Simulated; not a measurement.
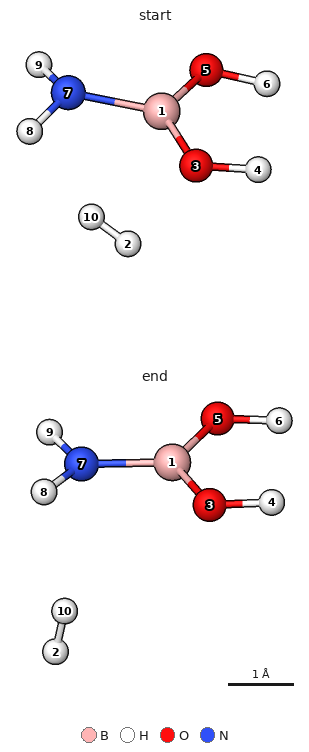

The structure of BNH6O2 before (top) and after (bottom) a relaxation, at one scale.

The picture is a ball-and-stick view, seen at a tilt.

The run was meant to prepare an end point of a later path (reaction) calculation, from a guessed geometry; whether the relaxed structure still is that end point isn't judged here.

The calculation used RKS B3LYP-D4/6-31G* in the program.

The input:
```yaml
crystal:
  periodic: [false, false, false]
  atoms:
    - { symbol: B, position_ang: [0.029488, 0.523122, -0.268278] }
    - { symbol: H, position_ang: [-0.00111, -0.202843, 2.027322] }
    - { symbol: O, position_ang: [1.199427, -0.205186, -0.316723] }
    - { symbol: H, position_ang: [1.115778, -1.067743, -0.744979] }
    - { symbol: O, position_ang: [-1.220007, 0.086237, -0.658726] }
    - { symbol: H, position_ang: [-1.252202, -0.833983, -0.95387] }
    - { symbol: "N", position_ang: [0.120178, 1.924469, 0.203855] }
    - { symbol: H, position_ang: [0.934957, 2.23007, 0.71712] }
    - { symbol: H, position_ang: [-0.731776, 2.409285, 0.44906] }
    - { symbol: H, position_ang: [-0.065933, 0.500673, 1.966118] }
basis:
  gaussian: { orbitals: "6-31G*" }
hamiltonian:
  xc: b3lyp
  dispersion: d4
relax:
  f_tol: 0.03
  max_steps: 50
```

Run as
```bash
dft run input.yaml --threads 1 --pin off --max-ram 2048MiB --backend cpu --events-out ev --progress --plain --runs-dir out
```

Question: Summarise the run.

Answer: Over 14 accepted moves (15 points after the start) the energy falls by 0.350 eV. Largest force component: 2 eV/Å at the start, 0.024 eV/Å at the end. The line search rejected the trial step at point 8 of the run, counted from 0. The forces were under the threshold at step 7 (counted from 0), but the run went on from there. The atom that moves furthest after the best rigid fit is H2 (1.48 Å). By element the largest moves are H 1.48 Å, O 0.46 Å, N 0.27 Å, B 0.25 Å. Near-neighbour distances that change, for instance: B1–N7 1.482 → 1.414 Å, H2–H10 0.709 → 0.746 Å, B1–O3 1.379 → 1.385 Å. Among the angles between lasting bonds that change: B1–N7–H9 118.7° → 122.4°, B1–N7–H8 119.8° → 122.3°.

Limits of the set-up: the start holds two separate molecules, 2.2 Å apart at their closest, whose relative position is a soft coordinate.

Run time: a run of the B3LYP-D4/6-31G* relaxation behind this (10 atoms in its input) took 73 s of wall time on one thread of Arm Neoverse N1, with a peak memory of 0.14 GiB. The host was shared with other jobs. The program was a development build.
